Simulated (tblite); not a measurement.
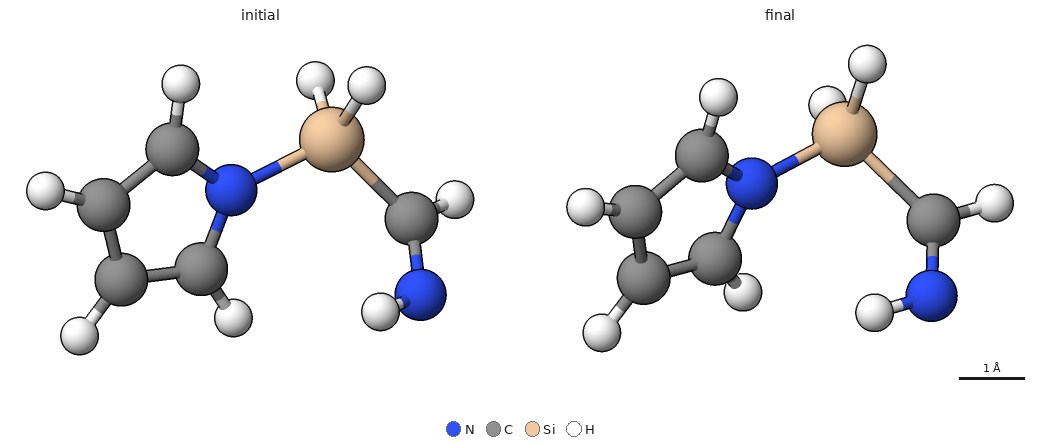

The structure of C5H8N2Si before (left) and after (right) a relaxation, at one scale.

A ball-and-stick model, seen at a tilt.

The calculation used tblite 0.8.0, GFN2-xTB geometry optimisation, gas phase. 

Q: Describe what moved and what it gained.

A: Over 132 geometry steps the energy falls by 0.338 eV. An H atom moves most after the best rigid fit: 0.71 Å. By element the largest moves are H 0.71 Å, N 0.33 Å, C 0.31 Å, Si 0.31 Å. Near-neighbour distances that change, for instance: C–Si 1.836 → 1.912 Å, N–Si 1.797 → 1.748 Å, C–C 1.374 → 1.416 Å, H–Si 1.494 → 1.464 Å. Among the angles between lasting bonds that change: H–Si–H 106.6° → 113.9°, N–C–H 126.9° → 120.5°, Si–N–C 121.7° → 127.4°. Among other motions, torsion angles change about N–Si by about 30°, C–Si by about 25°. Cost: 1.5 s on 1 thread of Arm Neoverse N1, with other jobs on the host.
